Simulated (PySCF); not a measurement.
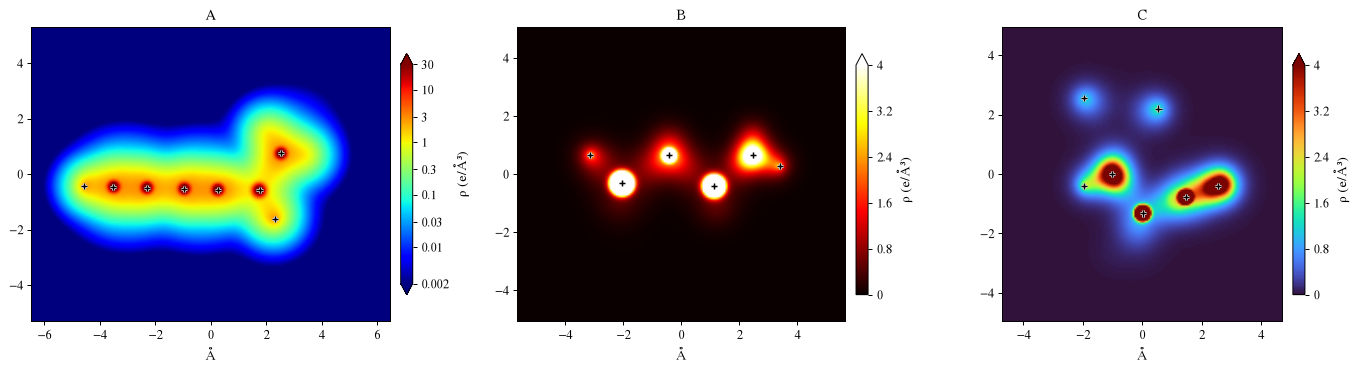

The total electron density of 3 systems, each on a plane through atoms (crosses mark nuclei in the plane).

Method: PySCF 2.14.0, PBE0/pcSseg-1, SCF density, gas phase, non-relativistic.

System 1: C$_{7}$H$_{9}$BSi (SMILES C#CC#CBC[SiH2]C=C), the plane of atoms C4, B5 and H11. Geometry: GFN2-xTB.

```yaml
atoms:
  - { symbol: C, position_ang: [3.6923, -0.0949, 2.4809] }
  - { symbol: C, position_ang: [2.9488, -0.4816, 1.6132] }
  - { symbol: C, position_ang: [2.1093, -0.9114, 0.6391] }
  - { symbol: C, position_ang: [1.3465, -1.2952, -0.2289] }
  - { symbol: B, position_ang: [0.4041, -1.7492, -1.3009] }
  - { symbol: C, position_ang: [-0.1760, -0.7129, -2.3059] }
  - { symbol: Si, position_ang: [-1.7927, 0.0286, -1.5810] }
  - { symbol: C, position_ang: [-1.3993, 0.9460, 0.0152] }
  - { symbol: C, position_ang: [-1.7821, 2.1821, 0.2951] }
  - { symbol: H, position_ang: [4.3380, 0.2396, 3.2360] }
  - { symbol: H, position_ang: [0.0830, -2.8783, -1.3397] }
  - { symbol: H, position_ang: [-0.4407, -1.1557, -3.2649] }
  - { symbol: H, position_ang: [0.4948, 0.1252, -2.4965] }
  - { symbol: H, position_ang: [-2.7657, -1.0402, -1.3044] }
  - { symbol: H, position_ang: [-2.3582, 0.9520, -2.5759] }
  - { symbol: H, position_ang: [-0.8096, 0.4139, 0.7537] }
  - { symbol: H, position_ang: [-2.3656, 2.7637, -0.4003] }
  - { symbol: H, position_ang: [-1.5355, 2.6746, 1.2241] }
```

System 2: C$_{4}$H$_{9}$BClN$_{3}$, the plane of atoms C2, B3 and N6. Geometry: GFN2-xTB.

```xyz
18

N    -1.2051    2.8132    0.2446
C    -1.3693    1.6784    0.2779
B    -1.6289    0.1528    0.3402
N    -2.1843   -0.4428   -0.8663
Cl   -2.5040   -0.2830    1.9793
N    -0.1559   -0.5914    0.6348
C     0.8399   -0.3827   -0.4002
C     1.7994    0.7521   -0.2478
C     2.2811   -0.6627   -0.1031
H    -2.6866    0.1562   -1.4995
H    -2.6661   -1.3235   -0.7799
H     0.1738   -0.2486    1.5366
H    -0.3722   -1.5823    0.7425
H     0.4376   -0.6061   -1.3791
H     2.0754    1.3082   -1.1284
H     1.7220    1.3654    0.6366
H     2.8948   -1.0823   -0.8842
H     2.5395   -1.0145    0.8845
```

System 3: CH$_{11}$NSi$_{3}$ (SMILES N[SiH2]C[SiH2][SiH3]), the plane of atoms C3, Si4 and H13. Geometry: GFN2-xTB.

```tsv
atom	x (Å)	y (Å)	z (Å)
N	-2.9593	0.3402	-0.3780
Si	-1.5254	0.2803	0.5799
C	-0.3429	-0.8976	-0.3186
Si	1.3968	-1.0179	0.4356
Si	2.5108	0.9986	0.3615
H	-3.3582	-0.5212	-0.7157
H	-3.6960	0.9706	-0.1068
H	-1.7191	-0.1964	1.9610
H	-1.0269	1.6571	0.6001
H	-0.2566	-0.5771	-1.3573
H	-0.7848	-1.8944	-0.3480
H	1.2570	-1.5359	1.8070
H	2.1174	-2.0793	-0.2945
H	3.9546	0.8467	0.5731
H	2.3723	1.6882	-0.9255
H	2.0527	1.9468	1.3823
```

Match each panel to its system.

Answer. Panel A is system 1, C$_{7}$H$_{9}$BSi: the plane holds C, B and H. C–C (1.21 Å): the density is about 2.7 e/Å³ at the midpoint. Panel B is system 3, CH$_{11}$NSi$_{3}$: the plane holds N, Si, C and H. Si–N (1.73 Å): ρ is about 1.1 e/Å³ halfway. Panel C is system 2, C$_{4}$H$_{9}$BClN$_{3}$: the plane holds N, C, B and H. C–N (1.15 Å): ρ is about 3.6 e/Å³ halfway.

Run times: 3 timed runs behind this (PBE0/pcSseg-1 NMR shielding; inputs of 16 to 18 atoms) took 79 s to 2.6 min of wall time each, on one thread of Intel Xeon at 2.5 GHz. The hosts were shared with other jobs.
